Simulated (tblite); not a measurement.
## Geometry relaxation, with input and output: CH₆BNO₃Si

CH₆BNO₃Si, multiplicity 3, SMILES OB(O)O[C]N[SiH3], computed with GFN2-xTB geometry optimisation, gas phase (tblite 0.8.0).

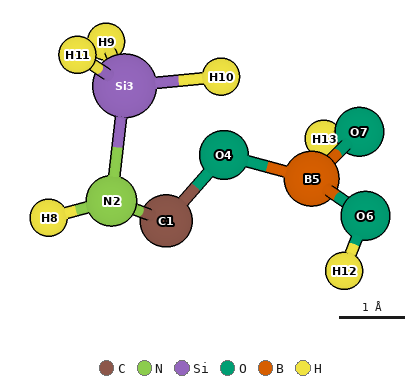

The input geometry (ball-and-stick view, seen at a tilt; atoms are numbered from 1 in the order of the input).

Input file:
```
{"job": {"kind": "relax", "xc": "GFN2-xTB", "basis": "xTB"}, "charge": 0, "multiplicity": 3}
C      0.057148    -0.520768    -1.252246
N     -1.177457    -1.199651    -0.890924
Si    -1.960962    -0.099268     0.329099
O      0.339492     0.403544    -0.274587
B      1.675900     0.416842     0.223804
O      2.258444    -0.639526     1.052925
O      2.288995     1.748484     0.406698
H     -1.785336    -1.387618    -1.691904
H     -2.076301     1.252564    -0.257696
H     -0.898526     0.013495     1.416108
H     -3.191979    -0.662853     0.865597
H      2.299352    -1.486199     0.586296
H      2.178090     2.182857    -0.470576
```

The first line tells a small driver script what to run in tblite; the rest is the geometry in Å.

Launched with:
```bash
OMP_NUM_THREADS=1 python <driver script> task.json out
```

What the program printed:
```
step      E/eV     max force
  0    -631.37031    3.446
  1    -632.06304    2.600
  2    -632.40850    1.997
  3    -632.52251    1.089
  4    -632.64461    0.976
  5    -632.76616    1.268
  6    -632.86444    1.356
  7    -632.95794    1.174
  8    -633.05638    1.096
  9    -633.14905    0.964
 10    -633.21675    0.578
 11    -633.25186    0.481
 12    -633.27776    0.385
 13    -633.29682    0.449
 14    -633.30617    0.399
 15    -633.31255    0.191
 16    -633.31713    0.172
 17    -633.32372    0.186
 18    -633.32823    0.185
 19    -633.33230    0.179
 20    -633.33499    0.152
 21    -633.33730    0.126
 22    -633.33904    0.102
 23    -633.34019    0.099
 24    -633.34117    0.088
 25    -633.34244    0.112
 26    -633.34391    0.149
 27    -633.34535    0.134
 28    -633.34655    0.089
 29    -633.34751    0.064
 30    -633.34825    0.066
 31    -633.34881    0.063
 32    -633.34942    0.068
 33    -633.35040    0.100
 34    -633.35202    0.151
 35    -633.35412    0.178
 36    -633.35587    0.141
 37    -633.35692    0.072
 38    -633.35769    0.094
 39    -633.35855    0.092
 40    -633.35939    0.087
 41    -633.36011    0.063
 42    -633.36066    0.056
 43    -633.36106    0.048
 44    -633.36129    0.034
 45    -633.36141    0.055
 46    -633.36150    0.024
 47    -633.36162    0.023
 48    -633.36170    0.022
 49    -633.36175    0.022
 50    -633.36183    0.022
 51    -633.36195    0.035
 52    -633.36218    0.056
 53    -633.36255    0.065
 54    -633.36294    0.061
 55    -633.36320    0.036
 56    -633.36331    0.025
 57    -633.36340    0.031
 58    -633.36355    0.036
 59    -633.36380    0.054
 60    -633.36422    0.060
 61    -633.36469    0.058
 62    -633.36510    0.067
 63    -633.36555    0.077
 64    -633.36628    0.104
 65    -633.36791    0.142
 66    -633.36982    0.276
 67    -633.37395    0.327
 68    -633.37948    0.255
 69    -633.37663    0.489
 70    -633.37537    0.572
 71    -633.38554    0.158
 72    -633.38913    0.140
 73    -633.39069    0.166
 74    -633.39289    0.163
 75    -633.39778    0.151
 76    -633.39984    0.148
 77    -633.40166    0.101
 78    -633.40326    0.099
 79    -633.40499    0.091
 80    -633.40590    0.087
 81    -633.40678    0.058
 82    -633.40739    0.065
 83    -633.40792    0.048
 84    -633.40845    0.057
 85    -633.40892    0.054
 86    -633.40927    0.062
 87    -633.40954    0.068
 88    -633.40978    0.051
 89    -633.41003    0.052
 90    -633.41024    0.033
 91    -633.41043    0.043
 92    -633.41069    0.054
 93    -633.41110    0.057
 94    -633.41176    0.089
 95    -633.41278    0.123
 96    -633.41432    0.146
 97    -633.41631    0.132
 98    -633.41800    0.119
 99    -633.41837    0.139
100    -633.41948    0.119
101    -633.42016    0.093
102    -633.42109    0.064
103    -633.42282    0.089
104    -633.42502    0.125
105    -633.42628    0.114
106    -633.42726    0.057
107    -633.42777    0.063
108    -633.42820    0.062
109    -633.42861    0.072
110    -633.42899    0.068
111    -633.42920    0.028
112    -633.42931    0.032
113    -633.42939    0.029
114    -633.42967    0.041
115    -633.42996    0.057
116    -633.43024    0.057
117    -633.43029    0.059
118    -633.43050    0.029
119    -633.43060    0.031
120    -633.43080    0.042
121    -633.43098    0.042
122    -633.43116    0.038
123    -633.43133    0.042
124    -633.43147    0.028
125    -633.43159    0.036
126    -633.43170    0.029
127    -633.43181    0.031
128    -633.43194    0.031
129    -633.43211    0.038
130    -633.43236    0.055
131    -633.43269    0.058
132    -633.43308    0.063
133    -633.43354    0.078
134    -633.43417    0.085
135    -633.43489    0.088
136    -633.43578    0.092
137    -633.43645    0.088
138    -633.43724    0.088
139    -633.43786    0.065
140    -633.43842    0.047
141    -633.43874    0.067
142    -633.43907    0.052
143    -633.43933    0.038
144    -633.43949    0.050
145    -633.43956    0.027
146    -633.43962    0.024
147    -633.43968    0.018
148    -633.43978    0.023
149    -633.43989    0.024
150    -633.44000    0.027
151    -633.44007    0.024
152    -633.44011    0.013
153    -633.44014    0.017
154    -633.44018    0.015
155    -633.44021    0.019
156    -633.44025    0.019
157    -633.44030    0.020
158    -633.44037    0.021
159    -633.44046    0.018
160    -633.44053    0.016
161    -633.44058    0.016
162    -633.44061    0.018
163    -633.44064    0.016
164    -633.44067    0.014
165    -633.44070    0.015
166    -633.44074    0.017
167    -633.44077    0.015
168    -633.44080    0.014
169    -633.44082    0.015
170    -633.44086    0.017
171    -633.44088    0.013
172    -633.44090    0.006
```

Trajectory as extended XYZ (Å, eV, eV/Å), 8 of the 26 frames kept, from step=0 to step=172:
```
13
Properties=species:S:1:pos:R:3:forces:R:3 step=0 energy=-631.37031
C     0.0571   -0.5208   -1.2522   -2.7240  -0.9040   1.9070
N    -1.1775   -1.1997   -0.8909    1.1520   1.6340  -0.7810
Si   -1.9610   -0.0993    0.3291    1.1670   0.2310   0.5460
O     0.3395    0.4035   -0.2746    2.9490  -0.3160  -1.4810
B     1.6759    0.4168    0.2238    0.5960   1.0000   2.8600
O     2.2584   -0.6395    1.0529   -0.7810   1.4410  -2.5230
O     2.2890    1.7485    0.4067   -1.0980  -2.3820  -1.9640
H    -1.7853   -1.3876   -1.6919    0.4080  -0.2380   0.2430
H    -2.0763    1.2526   -0.2577   -0.2960  -0.2790   0.0930
H    -0.8985    0.0135    1.4161   -1.0410  -0.3140  -0.2870
H    -3.1920   -0.6629    0.8656   -0.0240  -0.1650  -0.3310
H     2.2994   -1.4862    0.5863   -0.3000   0.3130   0.4680
H     2.1781    2.1829   -0.4706   -0.0080  -0.0210   1.2500
13
Properties=species:S:1:pos:R:3:forces:R:3 step=28 energy=-633.34655
C     0.1583   -0.7922   -1.1027    0.0100   0.0320  -0.0310
N    -1.1324   -0.9987   -0.7581    0.0190  -0.0040  -0.0370
Si   -1.9913   -0.0228    0.4089   -0.0070   0.0100   0.0220
O     0.8488    0.3331   -0.8279    0.0150  -0.0440  -0.0140
B     1.8601    0.4340    0.1206   -0.0530   0.0530   0.0470
O     2.3145   -0.6152    0.8350   -0.0280  -0.0280  -0.0510
O     2.3820    1.6602    0.3205    0.0600   0.0560  -0.0070
H    -1.6778   -1.4674   -1.4708   -0.0050  -0.0590   0.0130
H    -2.2659    1.3660    0.0055   -0.0090   0.0210  -0.0360
H    -1.1257    0.0177    1.5846    0.0000  -0.0260   0.0660
H    -3.2249   -0.7923    0.5277   -0.0230   0.0020   0.0080
H     1.8712   -1.4411    0.6268   -0.0090  -0.0080   0.0050
H     1.9900    2.3407   -0.2275    0.0280  -0.0080   0.0150
13
Properties=species:S:1:pos:R:3:forces:R:3 step=49 energy=-633.36175
C     0.1537   -0.7050   -1.1702   -0.0040  -0.0070  -0.0050
N    -1.0917   -0.9952   -0.7261   -0.0030  -0.0010  -0.0120
Si   -1.9947   -0.0314    0.4195    0.0140  -0.0010   0.0010
O     0.8413    0.4112   -0.8631   -0.0100  -0.0030   0.0020
B     1.8426    0.4600    0.1064    0.0010   0.0040   0.0010
O     2.2314   -0.6291    0.7994   -0.0070   0.0030  -0.0030
O     2.4352    1.6490    0.3296    0.0070  -0.0030   0.0030
H    -1.5932   -1.6258   -1.3356    0.0050   0.0140   0.0160
H    -2.2246    1.3615    0.0035   -0.0100  -0.0070  -0.0070
H    -1.2191   -0.0101    1.6642    0.0130   0.0010  -0.0060
H    -3.2369   -0.7960    0.4766    0.0110  -0.0040   0.0020
H     1.7577   -1.4289    0.5555   -0.0180   0.0130   0.0010
H     2.1052    2.3619   -0.2172    0.0000  -0.0080   0.0080
13
Properties=species:S:1:pos:R:3:forces:R:3 step=77 energy=-633.40166
C     0.0919   -0.4016   -1.5024   -0.0110   0.0060   0.0000
N    -0.9039   -0.9463   -0.7522    0.0390   0.0590  -0.0440
Si   -1.8350   -0.0543    0.4555    0.0110   0.0200  -0.0700
O     0.9847    0.5031   -1.0969   -0.0640  -0.0200   0.0140
B     1.6786    0.4385    0.1105    0.0050   0.0500  -0.0340
O     1.6348   -0.6424    0.9190    0.0140  -0.0540  -0.0110
O     2.3946    1.5203    0.4793    0.0670   0.0440   0.0120
H    -1.3808   -1.6850   -1.2467   -0.0010  -0.0250  -0.0070
H    -2.5095    1.1487   -0.0376   -0.0200   0.0660  -0.0150
H    -0.8426    0.3202    1.4583   -0.0330   0.0390   0.0700
H    -2.8110   -1.0649    0.8355    0.0020  -0.0950   0.0340
H     1.1089   -1.3618    0.5640    0.0240  -0.0110   0.0530
H     2.3962    2.2474   -0.1437   -0.0320  -0.0800  -0.0030
13
Properties=species:S:1:pos:R:3:forces:R:3 step=98 energy=-633.41800
C     0.0401   -0.2241   -1.5191   -0.0140   0.0010   0.0760
N    -0.8838   -0.8773   -0.7589    0.0270   0.0330  -0.0290
Si   -1.8957   -0.0742    0.4459   -0.0110   0.0650   0.0290
O     0.9932    0.5889   -1.0649   -0.0630  -0.0760   0.0090
B     1.7239    0.4151    0.1077    0.0110  -0.0230   0.0030
O     1.6289   -0.6774    0.8995   -0.0350   0.0640  -0.0140
O     2.5518    1.4282    0.4509   -0.0460   0.0480  -0.0690
H    -1.2629   -1.6890   -1.2230   -0.0020  -0.0110  -0.0160
H    -2.7230    1.0146   -0.0818   -0.0020  -0.0070  -0.0120
H    -0.9538    0.4734    1.4253   -0.0190  -0.0150  -0.0140
H    -2.7017   -1.1929    0.9217    0.0190  -0.0390  -0.0050
H     0.9745   -1.3172    0.6140    0.0380  -0.0170  -0.0240
H     2.5153    2.1538   -0.1746    0.0960  -0.0250   0.0650
13
Properties=species:S:1:pos:R:3:forces:R:3 step=126 energy=-633.43170
C    -0.0815    0.1035   -1.4358   -0.0030   0.0120  -0.0090
N    -0.8680   -0.7551   -0.7200   -0.0060   0.0040   0.0070
Si   -2.0374   -0.1411    0.4501   -0.0030  -0.0060   0.0130
O     1.0125    0.7304   -1.0109   -0.0100  -0.0140   0.0030
B     1.7961    0.4128    0.0882    0.0060  -0.0090  -0.0040
O     1.5698   -0.6633    0.8802   -0.0080   0.0230  -0.0150
O     2.8287    1.2428    0.3712   -0.0020  -0.0050  -0.0060
H    -1.0511   -1.6412   -1.1747    0.0180   0.0080   0.0020
H    -3.0916    0.6403   -0.1951   -0.0090   0.0020  -0.0070
H    -1.2667    0.6856    1.3758    0.0170  -0.0140   0.0020
H    -2.5391   -1.3760    1.0520   -0.0070   0.0040  -0.0170
H     0.8103   -1.1841    0.6077    0.0090   0.0030   0.0250
H     2.9250    1.9673   -0.2461   -0.0020  -0.0070   0.0040
13
Properties=species:S:1:pos:R:3:forces:R:3 step=147 energy=-633.43968
C    -0.1675    0.2933   -1.2956    0.0150  -0.0090   0.0000
N    -0.8529   -0.6975   -0.6511    0.0040   0.0130  -0.0020
Si   -2.1382   -0.2119    0.4442   -0.0020   0.0020   0.0000
O     1.0109    0.8140   -0.9649   -0.0120   0.0070   0.0000
B     1.8610    0.4307    0.0584    0.0080   0.0060   0.0110
O     1.6131   -0.6118    0.8873   -0.0070  -0.0040   0.0040
O     2.9965    1.1526    0.2211   -0.0100  -0.0090  -0.0100
H    -0.8730   -1.6025   -1.1120   -0.0170  -0.0060   0.0010
H    -3.1320    0.5937   -0.2645   -0.0040   0.0000   0.0000
H    -1.4871    0.5366    1.5166    0.0040  -0.0060  -0.0020
H    -2.6967   -1.4853    0.9009    0.0050  -0.0080  -0.0060
H     0.7806   -1.0575    0.7094    0.0090   0.0140   0.0030
H     3.0921    1.8676   -0.4072    0.0080  -0.0010  -0.0010
13
Properties=species:S:1:pos:R:3:forces:R:3 step=172 energy=-633.44090
C    -0.1652    0.3151   -1.2898   -0.0010   0.0000  -0.0050
N    -0.8559   -0.6798   -0.6582   -0.0040  -0.0010   0.0040
Si   -2.1495   -0.2337    0.4441   -0.0030   0.0020   0.0010
O     1.0212    0.8202   -0.9651   -0.0010   0.0000  -0.0010
B     1.8683    0.4422    0.0622   -0.0020   0.0030   0.0030
O     1.5957   -0.5647    0.9267   -0.0030  -0.0060  -0.0010
O     3.0282    1.1310    0.1915    0.0040  -0.0010   0.0040
H    -0.8784   -1.5783   -1.1324    0.0020   0.0000  -0.0010
H    -3.1503    0.5845   -0.2406    0.0040  -0.0030   0.0020
H    -1.5094    0.4869    1.5421    0.0010   0.0010  -0.0020
H    -2.6947   -1.5277    0.8567    0.0000   0.0000  -0.0020
H     0.7528   -0.9958    0.7649    0.0030   0.0040   0.0010
H     3.1440    1.8221   -0.4595   -0.0020   0.0000  -0.0030
```

Results in brief:

| quantity | value |
| --- | --- |
| outcome | converged |
| total energy | −633.4409 eV |
| hardware | 1 CPU thread, shared host |
| wall time | 3.7 s |
| peak memory | 0.18 GiB |

Hardware used: one thread of Arm Neoverse V1. The machine was shared with other jobs.
